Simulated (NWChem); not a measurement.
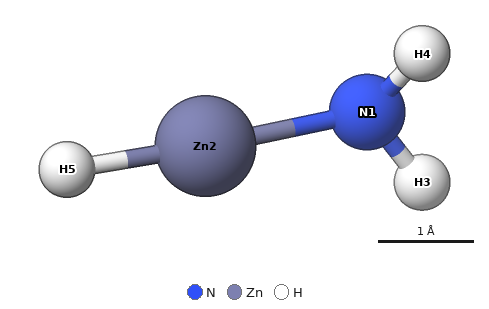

**Figure 1.** The structure (ball-and-stick view, seen at a tilt; atoms are numbered from 1 in the order of the input). Sticks mark near contacts. Bond lengths as drawn: H–N 1.01 Å, H–Zn 1.52 Å and N–Zn 1.82 Å.

## Single-point calculation, with input and output: ZnNH₃

System: ZnNH₃.
Method: HF/6-31G*, RHF (NWChem 7.3.0).

Input:
```
start h3nzn
memory 2200 mb
geometry units atomic noautosym nocenter noautoz
N  -4.70190316  4.61370964 -5.39601846
Zn -7.69292388  4.66930538 -3.71176226
H  -4.51007706  3.53915468 -6.95948337
H  -3.06266023  4.57179552 -4.42280951
H  -10.22328605  4.89469302 -2.35968211
end
basis "ao basis" spherical bse
* library 6-31G*
end
scf
thresh 1e-08
maxiter 80
print low
end
task scf energy
```

Hardware: 1 thread of Intel Xeon (Granite Rapids), 16 GiB of memory available, shared host.

Launched with:
```bash
nwchem h3nzn.nw > h3nzn.out
```

The program's output:
```
Northwest Computational Chemistry Package (NWChem) 7.3.0
             --------------------------------------------------------

           Job information
           ---------------

    nwchem branch   = 7.3.0
    use scalapack   = T
    input           = h3nzn.nw
    prefix          = h3nzn.
    data base       = ./h3nzn.db
    status          = startup
    nproc           =        1

           Memory information
           ------------------

    heap     =     72089596 doubles =      550.0 Mbytes
    stack    =     72089601 doubles =      550.0 Mbytes
    global   =    144179200 doubles =     1100.0 Mbytes (distinct from heap & stack)
    total    =    288358397 doubles =     2200.0 Mbytes
    verify   = yes
    hardfail = no

           Directory information
           ---------------------

  0 permanent = .
  0 scratch   = .

                                NWChem Input Module
                                -------------------

                             Geometry "geometry" -> ""
                             -------------------------

 Output coordinates in a.u. (scale by  1.000000000 to convert to a.u.)

  No.       Tag          Charge          X              Y              Z
 ---- ---------------- ---------- -------------- -------------- --------------
    1 N                    7.0000    -4.70190316     4.61370964    -5.39601846
    2 Zn                  30.0000    -7.69292388     4.66930538    -3.71176226
    3 H                    1.0000    -4.51007706     3.53915468    -6.95948337
    4 H                    1.0000    -3.06266023     4.57179552    -4.42280951
    5 H                    1.0000   -10.22328605     4.89469302    -2.35968211

      Atomic Mass
      -----------

      N                 14.003070
      Zn                63.929100
      H                  1.007825

 Effective nuclear repulsion energy (a.u.)      93.4422936597

            Nuclear Dipole moment (a.u.)
            ----------------------------
        X                 Y               Z
 ---------------- ---------------- ----------------
  -281.4970618600   185.3807721000  -162.8669720100

            XYZ format geometry
            -------------------
     5
 geometry
 N                    -2.48814018     2.44147017    -2.85545020
 Zn                   -4.07092030     2.47089018    -1.96418014
 H                    -2.38663017     1.87284014    -3.68280026
 H                    -1.62069012     2.41929018    -2.34045017
 H                    -5.40993039     2.59016019    -1.24869009

 ==============================================================================
                                internuclear distances
 ------------------------------------------------------------------------------
       center one      |      center two      | atomic units |       a.u.
 ------------------------------------------------------------------------------
    2 Zn               |   1 N                |     3.43308  |     3.43308
    3 H                |   1 N                |     1.90680  |     1.90680
    4 H                |   1 N                |     1.90683  |     1.90683
    5 H                |   2 Zn               |     2.87779  |     2.87779
 ------------------------------------------------------------------------------
                         number of included internuclear distances:          4
 ==============================================================================

 ==============================================================================
                                 internuclear angles
 ------------------------------------------------------------------------------
        center 1       |       center 2       |       center 3       |  degrees
 ------------------------------------------------------------------------------
    2 Zn               |   1 N                |   3 H                |   119.94
    2 Zn               |   1 N                |   4 H                |   119.93
    3 H                |   1 N                |   4 H                |   108.64
    1 N                |   2 Zn               |   5 H                |   176.22
 ------------------------------------------------------------------------------
                            number of included internuclear angles:          4
 ==============================================================================

 Summary of "ao basis" -> "" (spherical)
 ------------------------------------------------------------------------------
       Tag                 Description            Shells   Functions and Types
 ---------------- ------------------------------  ------  ---------------------
 *                           6-31G*                   on all atoms

                      Basis "ao basis" -> "ao basis" (spherical)
                      -----
  [basis functions not shown]

 Summary of "ao basis" -> "ao basis" (spherical)
 ------------------------------------------------------------------------------
       Tag                 Description            Shells   Functions and Types
 ---------------- ------------------------------  ------  ---------------------
 N                           6-31G*                  6       14   3s2p1d
 Zn                          6-31G*                 12       34   5s4p2d1f
 H                           6-31G*                  2        2   2s

                                 NWChem SCF Module
                                 -----------------

  ao basis        = "ao basis"
  functions       =    54
  atoms           =     5
  closed shells   =    20
  open shells     =     0
  charge          =   0.00
  wavefunction    = RHF
  input vectors   = atomic
  output vectors  = ./h3nzn.movecs
  use symmetry    = F
  symmetry adapt  = F

 Forming initial guess at       0.0s

 Starting SCF solution at       0.4s

       Final RHF  results
       ------------------

         Total SCF energy =  -1833.660281044510
      One-electron energy =  -2746.162215291164
      Two-electron energy =    819.059640586963
 Nuclear repulsion energy =     93.442293659692

        Time for solution =      8.0s

 Task  times  cpu:        8.4s     wall:        8.4s
 Total times  cpu:        8.4s     wall:        8.4s
```

Results in brief:

- outcome: converged
- total energy: −1833.660281 hartree
- basis functions: 54
- wall time: 9 s
- peak memory: 0.096 GiB
